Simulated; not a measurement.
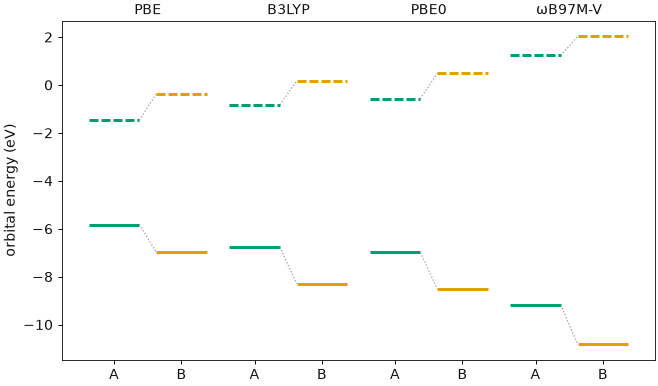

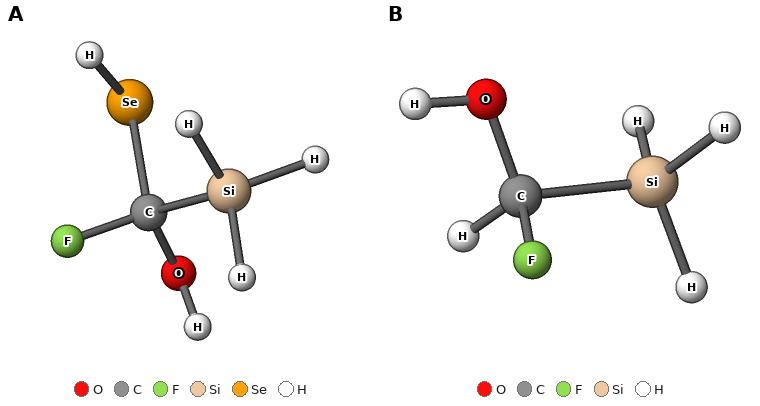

One change: A, CH₅FOSeSi (SMILES O[C@@](F)([SiH3])[SeH]), becomes B, CH₅FOSi (SMILES O[C@H](F)[SiH3]). SeH on C is replaced by H. HOMO (solid) and LUMO (dashed) computed in def2-TZVPP at PBE0-D4/def2-TZVP geometries, both minima by their frequencies, gas phase. Empty levels above zero depend strongly on the basis.

Question: What does the change do to HOMO and LUMO?

Answer: PBE: the HOMO falls by 1.14 eV, the LUMO rises by 1.08 eV, and the separation goes from 4.37 to 6.59 eV. B3LYP: the HOMO falls by 1.53 eV, the LUMO rises by 0.99 eV, and the separation goes from 5.94 to 8.47 eV. PBE0: the HOMO falls by 1.51 eV, the LUMO rises by 1.06 eV, and the separation goes from 6.41 to 8.98 eV. ωB97M-V: the HOMO falls by 1.64 eV, the LUMO rises by 0.79 eV, and the separation goes from 10.42 to 12.86 eV.

Question: Do the functionals agree on the effect?

Answer: They agree on the direction for both levels; the HOMO shift lies between −1.64 and −1.14 eV and the LUMO shift between 0.79 and 1.08 eV, while the separations themselves differ by up to 6.3 eV between functionals.
